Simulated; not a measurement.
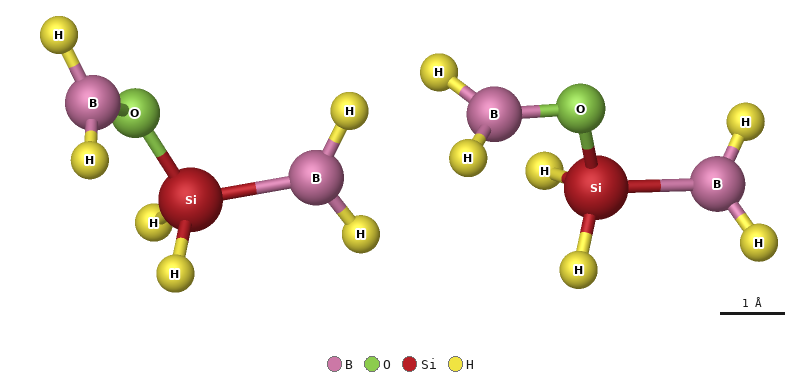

Two geometries of B2SiH6O, drawn at one scale. One is the start of a relaxation, the other its converged end. The picture is a ball-and-stick view, seen at a tilt.

All numbers below come from an electronic-structure code, RKS revPBE-D4/6-31G*. (no spin polarisation; force threshold 0.02 eV/Å; at most 40 steps)

### Which one is relaxed?

The left one is the relaxed one. The run prepares the start of a later molecular dynamics calculation, from a guessed geometry. The atom that moves furthest after the best rigid fit is the O atom (1.11 Å). Largest moves by element: O 1.11 Å, H 1.02 Å, Si 0.33 Å, B 0.22 Å. Near-neighbour distances that change, for instance: B–Si 2.460 → 2.772 Å, H–Si 1.425 → 1.508 Å, B–H 1.152 → 1.205 Å, B–O 1.395 → 1.365 Å. Among the angles between lasting bonds that change: B–O–Si 104.2° → 128.4°, H–B–H 114.4° → 122.2°, O–B–H 123.1° → 117.4°. Among other motions, groups turn about B–O by about 90°, O–Si by about 65°, B–Si by about 60°. The energy falls by 82.8 kJ/mol in 17 accepted moves (18 points after the start). Largest force component: 1.8 eV/Å at the start, 0.0049 eV/Å at the end. The line search rejected the trial step at point 8 of the run, counted from 0.

The revPBE-D4/6-31G* relaxation behind this (10 atoms in its input) took 18 s (wall time) on one thread of Intel Xeon 6975P-C (Granite Rapids), with a peak memory of 0.13 GiB. Launch command: `dft run input.yaml --threads 1 --pin off --max-ram 2048MiB --backend cpu --events-out ev --progress --plain --runs-dir out`. The host was shared, so the time is rough. The program was a development build.
